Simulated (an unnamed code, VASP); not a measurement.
# PtS2 (1T PtS2 monolayer): VASP beside the unnamed code

Wanted: the spread between two codes on one cell, functional and k mesh. The structure shown is the end of the unnamed-code relaxation below.

Program: the unnamed code. Level of theory: plane waves, with VASP 6.6.1 beside it; single point at PBE and single point at PBE, spin-orbit coupling. Results are calculated unless marked as measured.

## Step 1: Set-up

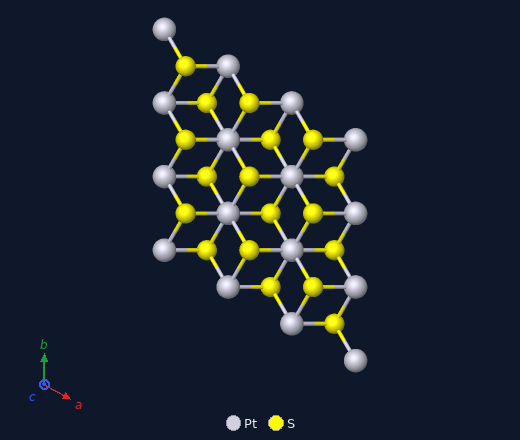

The starting structure, seen from above (platinum light grey, sulfur yellow). 3×3×1 cells are drawn. Some periodic images of atoms are drawn too.

The cell holds 3 atoms: 1 Pt and 2 S. Cell: a = 3.574 Å, b = 3.574 Å, c = 15.780 Å, α = 90.0°, β = 90.0°, γ = 120.0°. As first built, before any earlier steps moved the atoms: own sheet built from covalent radii; start for a relaxation. Vacuum lies along c.

Structure file:

```cif
data_structure
_symmetry_space_group_name_H-M 'P 1'
_symmetry_Int_Tables_number 1
_cell_length_a 3.5740
_cell_length_b 3.5740
_cell_length_c 15.7800
_cell_angle_alpha 90.000
_cell_angle_beta 90.000
_cell_angle_gamma 120.000
_cell_volume 174.56
loop_
_atom_site_label
_atom_site_type_symbol
_atom_site_fract_x
_atom_site_fract_y
_atom_site_fract_z
_atom_site_occupancy
Pt1 Pt 0.00000 0.00000 0.50000 1
S2 S 0.33333 0.66667 0.57785 1
S3 S 0.66667 0.33333 0.42215 1
```

## Step 2: unnamed code: relaxation, PBE

The unnamed code runs on its default PAW (the set named soft_2) files.

This run makes the geometry at which the two programs are then compared.

input.yaml

```yaml
crystal:
  lattice:
    - [3.30652, 0.0, 0.0]
    - [-1.65326, 2.86353, 0.0]
    - [0.0, 0.0, 15.78]
  atoms:
    - { symbol: Pt, position: [0.0, 0.0, 0.5] }
    - { symbol: S, position: [0.33333333, 0.66666667, 0.58812359] }
    - { symbol: S, position: [0.66666667, 0.33333333, 0.41187641] }
kpoints:
  mp_grid: { grid: [6, 6, 1] }
scf:
  occupations: { method: fermi_dirac, width: 0.05 }
  max_iter: 100
hamiltonian:
  xc: pbe
relax:
  adjacent_minimum: "off"
  f_tol: 0.05
  max_steps: 40
  cell: { fix: [c, alpha, beta] }
```

Command:

```bash
dft run input.yaml --threads 4 --pin off --max-ram 10240MiB --backend cpu --events-out ev --progress --plain --runs-dir out
```

Numbers of over 12 decimals in the logs are rounded to 6 here.

The log of the run:

```text
Engine: dft, x86_64-unknown-linux-gnu
Pseudopotentials: kind: paw
Pseudopotential: Pt, paw, valence charge 18, recommended cutoff 420 eV (normal), Pt.paw
Pseudopotential: S, paw, valence charge 6, recommended cutoff 420 eV (normal), S.paw
Functional definition: PBE
  parameter kappa = 0.804
  parameter beta = 0.066725
  exchange = pbe_x(kappa = kappa, mu = beta*pi^2/3)
  correlation = pbe_c(beta = beta)
Crystal: 3 atoms, lattice volume = 149.410 Å³
Basis set: ecut = 420 eV, 2945 PW (Γ), exchange–correlation on 48×48×216 points (8 copies of the dense FFT grid, shifted against one another)
Bands: 19, of which v1, the nominal top of the filled ones, is band 15 counted from 1 (14 counted from 0)
Symmetry: 12 space group operations
Space group: P-3m1 (ITA 164), of the structure as read, at distance tolerance 5.3e-5 Å
k-points: 7 of 36
Non-local potential: Pt, projectors of the file, l = 0: 3, l = 1: 2, l = 2: 2, l = 3: 1
Non-local potential: S, projectors of the file, l = 0: 2, l = 1: 2, l = 2: 2
PAW form: soft (Blöchl's): semilocal exchange-correlation on the pseudo side does not see the compensation charge
PAW one-centre angular grid: Pt, 590 points (default); XC on 64 Gauss nodes
PAW one-centre angular grid: S, 110 points (default); XC on 64 Gauss nodes
Initial density: superposition of atomic densities (neutral atoms: chi_scale 0, normalization atom), corrected by the library's trained network
Initial wavefunctions: pseudopotential atomic-orbital guess
Functional: x = pbe(κ = 0.804, μ = 0.219515), c = pbe(β = 0.066725)
SCF iter   1: F=—  HF=-14327.793308 eV  |F-HF|=—  |Δ(HF+E_count)|=         —  Δρ=2.13e-3  dr2=9.17e-3  ethr=1.77e-3  ⟨swp⟩=9.0  Hψ=846  notcnv=0
preconditioner: auto → none  [insulator: Δε(μ)=1.603 eV  Ē_g=9.535 eV  σ=0.050 eV  W_gap=1.00  n_scr=10 (ndim 8)  ℏωp=14.2 eV  f_vac=0.612  D(μ)=0.00/eV (n_scr^D=0)  ε∞_Penn≈3.2]
SCF iter   2: F=—  HF=-14327.794083 eV  |F-HF|=—  |Δ(HF+E_count)|=   7.75e-4  Δρ=2.07e-3  dr2=1.22e-2  ethr=3.06e-5  ⟨swp⟩=3.1  Hψ=373  notcnv=0
SCF iter   3: F=—  HF=-14327.792410 eV  |F-HF|=—  |Δ(HF+E_count)|=   1.67e-3  Δρ=8.06e-4  dr2=1.29e-3  ethr=3.06e-5  ⟨swp⟩=2.0  Hψ=205  notcnv=0
SCF iter   4: F=—  HF=-14327.792550 eV  |F-HF|=—  |Δ(HF+E_count)|=   1.40e-4  Δρ=2.46e-4  dr2=4.19e-5  ethr=4.30e-6  ⟨swp⟩=2.1  Hψ=185  notcnv=0
SCF iter   5: F=—  HF=-14327.792499 eV  |F-HF|=—  |Δ(HF+E_count)|=   5.06e-5  Δρ=5.32e-5  dr2=2.48e-6  ethr=1.40e-7  ⟨swp⟩=2.1  Hψ=222  notcnv=0
SCF iter   6: F=—  HF=-14327.792504 eV  |F-HF|=—  |Δ(HF+E_count)|=   4.25e-6  Δρ=9.64e-6  dr2=1.17e-7  ethr=8.26e-9  ⟨swp⟩=2.0  Hψ=202  notcnv=0
SCF iter   7: F=-14327.792504 eV  HF=-14327.792504 eV  |F-HF|=3.15e-9  |Δ(HF+E_count)|=   2.19e-7  Δρ=2.24e-6  dr2=5.30e-9  ethr=3.33e-10  ⟨swp⟩=5.0  Hψ=521  notcnv=0
SCF 1 converged in 7 iterations: F = -14327.792504 eV  dr2 = 5.30e-9
  greatest PAW one-centre occupation: 1.000 electrons in one spin orbital (limit 2), on the Pt atom at site 0 (counted from 0), in its partial waves of l = 0
relax step   1: F+E_penalty+E_count = -14327.79250380 eV  Δ(F+E_penalty+E_count) = +0.000e0 eV  max|allowed force component| = 1.083e-2 eV/Å  Δτ_max = 0.0000 Å  P = +4.148 GPa  Ω = 149.410 Å³  fix = [c, alpha, beta]  reactions: c +0.032 GPa  (7 SCF iters, dr2 threshold 1.00e-7 eV, accepted)
[...]
relax step   2: F+E_penalty+E_count = -14328.17816000 eV  Δ(F+E_penalty+E_count) = -3.857e-1 eV  max|allowed force component| = 2.187e-1 eV/Å  Δτ_max = 0.0847 Å  P = +1.028 GPa  Ω = 164.425 Å³  energy of the carried Pulay correction = -9.945e-4 eV  fix = [c, alpha, beta]  reactions: c -0.556 GPa  (7 SCF iters, dr2 threshold 3.00e-7 eV, accepted)
[...]
relax step   3: F+E_penalty+E_count = -14328.25079253 eV  Δ(F+E_penalty+E_count) = -7.263e-2 eV  max|allowed force component| = 2.596e-2 eV/Å  Δτ_max = 0.0777 Å  P = +0.095 GPa  Ω = 174.242 Å³  energy of the carried Pulay correction = -1.592e-3 eV  fix = [c, alpha, beta]  reactions: c +0.054 GPa  (6 SCF iters, dr2 threshold 3.00e-7 eV, accepted)
[...]
relax step   4: F+E_penalty+E_count = -14328.25089813 eV  Δ(F+E_penalty+E_count) = -1.056e-4 eV  max|allowed force component| = 1.026e-3 eV/Å  Δτ_max = 0.0002 Å  P = +0.002 GPa  Ω = 174.557 Å³  energy of the carried Pulay correction = -1.611e-3 eV  fix = [c, alpha, beta]  reactions: c -0.003 GPa  (5 SCF iters, dr2 threshold 3.34e-8 eV, accepted)
[...]
relax step   5: F+E_penalty+E_count = -14328.25397846 eV  Δ(F+E_penalty+E_count) = -3.080e-3 eV  max|allowed force component| = 9.663e-5 eV/Å  Δτ_max = 0.0000 Å  P = +0.028 GPa  Ω = 174.557 Å³  fix = [c, alpha, beta]  reactions: c +0.000 GPa  stress off target by 4.26e-2 GPa on what of the cell is left free  SCF on the basis re-selected at this cell (its energy is not comparable with the rows above)  (7 SCF iters)
basis re-selected at this cell: Δ(F+E_penalty+E_count) = -3.080e-3 eV, ΔP = +0.026 GPa vs the last step (what re-selecting the basis moved, of the pressure what is left beyond the Pulay correction that the steps carried, after the strain that the cell walked since its last selection, with what the two solves' SCF thresholds leave and, on support functions, any second-order correction that the steps lacked; it is no m [...]
SCF converged after 7 iterations
Free energy (F): -14328.253978 eV
Harris-Foulkes:  -14328.253978 eV  (|F-HF|=2.58e-10)
Internal energy: -14328.253978 eV  (E = F + TS)
E sigma→0 (E₀):  -14328.253978 eV
Fermi energy:    -0.172617 eV
--- Per-component energies (eV) ---
  E_band       = -651.874382
  E_kinetic    = 848.654015
  E_local      = -14699.664830  (includes V_loc(G=0)·N_el)
  E_nonlocal   = 255.095174
  E_hartree    = 6859.131111
  E_xc         = -455.231424
  E_vxc        = -476.674302  (∫ρ·V_xc dr)
  E_paw        = -10653.786720  (= ΣΔE_a)
  E_vpaw       = -297.546834  (= ΣTr[D̂ρ^β])
  E_aug_tail   = 0.000191  (compensation charges beyond the density's cutoff)
  E_ewald      = 3517.548503
  E_smearing   = -0.000000  (= −TS)
  E_closure    = -0.000000  (closes the sum)
  Σ components = -14328.253978   (vs F -14328.253978, Δ=0.00e0)
--- Forces (eV/Å), atoms counted from 1 ---
  atom   1  Pt    -0.00000000     0.00000000     0.00000000
  atom   2  S     -0.00000000    -0.00000000     0.00009663
  atom   3  S      0.00000000     0.00000000    -0.00009663
  max |Σ_I F_I| component: 5.78e-18 eV/Å
--- Stress (GPa, compression-positive) ---
        0.042625       0.000000       0.000000
        0.000000       0.042625       0.000000
        0.000000       0.000000       0.000015
  P = ⅓ Tr σ = 0.0284 GPa (0.284 kbar)
--- Relaxed structure (4 steps of the walk, 4 accepted, 1 SCFs on fresh bases) ---
  F+E_penalty+E_count = -14328.25397846 eV   max|allowed force component| = 9.663e-5 eV/Å   (the final SCF, on the basis selected at the relaxed cell)
  cell:  # Å, volume = 174.5569 Å³
    - [3.573961, 0.0, 0]
    - [-1.786980, 3.095141, 0]
    - [0, 0, 15.78]
  atoms:
    - { symbol: Pt, position: [0, 0, 0.5] }
    - { symbol: S, position: [0.333333, 0.666667, 0.577848] }
    - { symbol: S, position: [0.666667, 0.333333, 0.422152] }
```

The job ended after 1.3 s (4 threads of Intel Xeon Platinum 8488C (Sapphire Rapids), shared host; peak memory 0.48 GiB).

In the SCF lines HF is the Harris–Foulkes energy and dr2 the Hartree energy of the density residual, in eV; the loop may stop once dr2 is under the threshold and the program's other checks hold. Hψ counts applications of the Hamiltonian.

## Step 3: VASP: single point, PBE

The same cell, functional, mesh and smearing now go to VASP, with its own data sets and cutoff.

Lines of VASP's logs that name or quote its potential files are left out.

INCAR

```
SYSTEM = PtS2
PREC = Accurate
ENCUT = 400
EDIFF = 1E-06
NELM = 100
ISMEAR = -1
SIGMA = 0.05
LREAL = .FALSE.
ALGO = Normal
GGA = PE
NBANDS = 17
LASPH = .TRUE.
LORBIT = 11
LWAVE = .FALSE.
LCHARG = .FALSE.
KPAR = 2
ISIF = 2
```

POSCAR

```
PtS2
1.0
    3.5739605337      0.0000000000      0.0000000000
   -1.7869802668      3.0951406143      0.0000000000
    0.0000000000      0.0000000000     15.7800000000
Pt S
1 2
Direct
    0.0000000000      0.0000000000      0.5000000000
    0.3333333333      0.6666666667      0.5778481535
    0.6666666667      0.3333333333      0.4221518465
```

KPOINTS

```
Automatic mesh
0
Gamma
6 6 1
0 0 0
```

Potentials, in the order of the species: Pt and S (PBE family, release 64).

Command:

```bash
mpirun -np 2 vasp_std
```

The log of the run:

```text
[banner, memory and clock lines left out]
running    2 mpi-ranks, on    1 nodes
 distrk:  each k-point on    1 cores,    2 groups
 distr:  one band on    1 cores,    1 groups

 POSCAR found type information on POSCAR PtS
 POSCAR found :  2 types and       3 ions
 LDA part: xc-table for (Slater+PW92), standard interpolation
 POSCAR, INCAR and KPOINTS ok, starting setup
 FFT: planning ... GRIDC
 FFT: planning ... GRID_SOFT
 FFT: planning ... GRID
 WAVECAR not read
 entering main loop
       N       E                     dE             d eps       ncg     rms          rms(c)
DAV:   1     0.141992508003E+03    0.14199E+03   -0.74300E+03   238   0.826E+02
DAV:   2    -0.440502951913E+01   -0.14640E+03   -0.14131E+03   320   0.175E+02
DAV:   3    -0.165723401806E+02   -0.12167E+02   -0.12060E+02   281   0.618E+01
DAV:   4    -0.168344497894E+02   -0.26211E+00   -0.26177E+00   331   0.100E+01
DAV:   5    -0.168380940223E+02   -0.36442E-02   -0.36440E-02   305   0.111E+00    0.171E+01
DAV:   6    -0.157213620860E+02    0.11167E+01   -0.75507E+00   258   0.252E+01    0.112E+01
DAV:   7    -0.155069713127E+02    0.21439E+00   -0.19015E+00   257   0.134E+01    0.470E+00
DAV:   8    -0.154637683835E+02    0.43203E-01   -0.11781E-01   315   0.312E+00    0.100E+00
DAV:   9    -0.154585553254E+02    0.52131E-02   -0.25916E-02   303   0.141E+00    0.251E-01
DAV:  10    -0.154588264435E+02   -0.27112E-03   -0.19541E-03   305   0.303E-01    0.223E-01
DAV:  11    -0.154590281889E+02   -0.20175E-03   -0.53154E-04   296   0.207E-01    0.150E-01
DAV:  12    -0.154590201037E+02    0.80851E-05   -0.34512E-04   280   0.172E-01    0.155E-01
DAV:  13    -0.154589871599E+02    0.32944E-04   -0.49783E-05   322   0.411E-02    0.721E-02
DAV:  14    -0.154589827256E+02    0.44343E-05   -0.11873E-05   299   0.184E-02    0.383E-02
DAV:  15    -0.154589822670E+02    0.45864E-06   -0.14358E-06   234   0.801E-03
   1 F= -.15458982E+02 E0= -.15458982E+02  d E =-.167586E-08
```

Parts of OUTCAR (step 3):

```text
ion  position               nearest neighbor table
   1  0.000  0.000  0.500-   2 2.40   3 2.40   2 2.40   3 2.40   3 2.40   2 2.40
   2  0.333  0.667  0.578-   1 2.40   1 2.40   1 2.40
   3  0.667  0.333  0.422-   1 2.40   1 2.40   1 2.40

  LATTYP: Found a hexagonal cell.
 ALAT       =     3.5739605337
 C/A-ratio  =     4.4152697970

 Subroutine GETGRP returns: Found 12 space group operations
 (whereof 12 operations were pure point group operations)

The static configuration has the point symmetry D_3d.

 Found      7 irreducible k-points:

   k-points           NKPTS =      7   k-points in BZ     NKDIM =      7   number of bands    NBANDS=     17

   dimension x,y,z NGX =    24 NGY =   24 NGZ =  108
   dimension x,y,z NGXF=    48 NGYF=   48 NGZF=  216

   ENCUT  =  400.0 eV  29.40 Ry    5.42 a.u.   5.83  5.83 25.73*2*pi/ulx,y,z

   NELECT =      22.0000    total number of electrons

 k-points in reciprocal lattice and weights: Automatic mesh
   0.00000000  0.00000000  0.00000000       0.028
   0.16666667  0.00000000  0.00000000       0.167
   0.33333333  0.00000000  0.00000000       0.167
   0.50000000 -0.00000000  0.00000000       0.083
   0.16666667  0.16666667  0.00000000       0.167
   0.33333333  0.16666667  0.00000000       0.333
   0.33333333  0.33333333  0.00000000       0.056

 average (electrostatic) potential at core
       1 -76.6836       2 -93.7011       3 -93.7011

 E-fermi :  -1.4948

 k-point     1 :       0.0000    0.0000    0.0000
  band No.  band energies     occupation
    ...
      7      -5.3437      2.00000
      8      -3.2968      2.00000
      9      -3.1623      2.00000
     10      -2.7883      2.00000
     11      -2.7883      2.00000
     12       0.6824      0.00000
     13       0.6824      0.00000
     14       2.8568      0.00000
     15       3.3473      0.00000
     16       3.8133      0.00000
    ...

 k-point     2 :       0.1667    0.0000    0.0000
  band No.  band energies     occupation
    ...
      7      -5.5610      2.00000
      8      -4.2233      2.00000
      9      -2.7643      2.00000
     10      -2.7283      2.00000
     11      -2.5392      2.00000
     12      -0.4695      0.00000
     13       0.3522      0.00000
     14       3.5272      0.00000
     15       3.9006      0.00000
     16       4.3954      0.00000
    ...

 k-point     3 :       0.3333    0.0000    0.0000
  band No.  band energies     occupation
    ...
      7      -5.5110      2.00000
      8      -4.5988      2.00000
      9      -3.6649      2.00000
     10      -3.3689      2.00000
     11      -2.9369      2.00000
     12      -0.3682      0.00000
     13       0.3146      0.00000
     14       3.2139      0.00000
     15       4.7976      0.00000
     16       5.0432      0.00000
    ...

  Total       -0.1091004     -0.1091004     -0.0908543     -0.0000000      0.0000000     -0.0000000
  in kB       -1.0013823     -1.0013823     -0.8339099     -0.0000000      0.0000000     -0.0000000
  external PRESSURE =      -0.9455582 kB  Pullay stress =       0.0000000 kB

  energy-cutoff  :      400.00
  volume of cell :      174.56
      direct lattice vectors                 reciprocal lattice vectors
     3.573960534  0.000000000  0.000000000     0.279801635  0.161543549  0.000000000
    -1.786980267  3.095140614  0.000000000     0.000000000  0.323087098  0.000000000
     0.000000000  0.000000000 15.780000000     0.000000000  0.000000000  0.063371356

 POSITION                                       TOTAL-FORCE (eV/Angst)
 -----------------------------------------------------------------------------------
      0.00000      0.00000      7.89000         0.000000      0.000000      0.000000
     -0.00000      2.06343      9.11844        -0.000000      0.000000     -0.037188
      1.78698      1.03171      6.66156         0.000000     -0.000000      0.037188
 -----------------------------------------------------------------------------------
    total drift:                               -0.000000      0.000000      0.000000

  FREE ENERGIE OF THE ION-ELECTRON SYSTEM (eV)
  ---------------------------------------------------
  free  energy   TOTEN  =       -15.4589822670 eV

  energy  without entropy=      -15.4589822653  energy(sigma->0) =      -15.45898227

 total charge
# of ion       s       p       d       tot
------------------------------------------
    1        0.687   0.763   7.956   9.405
    2        1.359   2.272   0.000   3.631
    3        1.359   2.272   0.000   3.631
--------------------------------------------------
tot          3.405   5.306   7.956  16.667

[... 3 further parts left out ...]
```

## Step 4: Side by side

Known differences besides the PAW data sets themselves: the data sets hold 30 valence electrons in the unnamed code (default PAW (the set named soft_2) files) and 22 in VASP; the cutoff is 420 eV in the unnamed code and 400 eV in VASP; the unnamed code's pressure holds a Pulay correction, VASP's none. Total energies have different zeros and are not compared.

Both answers:

| quantity | unnamed code | VASP | difference |
| --- | --- | --- | --- |
| pressure (GPa) | 0.03 | -0.09 | +0.12 |
| gap on the k mesh (eV) | 2.043 | 2.043 | 0.000 |

At this near-relaxed geometry the largest component of a force difference is 37 meV/Å.

## Step 5: What moves the difference

The difference is large enough to ask for its cause, so further runs change the set-up of one program at a time, as the table lists.

| run | r.m.s. force difference (meV/Å) |
| --- | --- |
| as above | 18 |
| VASP with the data sets Pt_sv_GW and S_GW and a cutoff of 520 eV | 6.8 |
| VASP with the data sets Pt and S_h and a cutoff of 650 eV | 9.7 |

(Continued in part 2 of 2.)

[Lines on the potential files, build, host, timing and source positions are cut from VASP's logs without a mark.]

[Logs are printed without paths, hosts, clocks, repeated set-up lines and the standing remarks that a program may print on its own settings, such as how far it seeks lower states.]

[Hosts, paths, dates, database ids (printed as entryN), source tags and the programs' standing remarks are cut or masked in the printed files.]
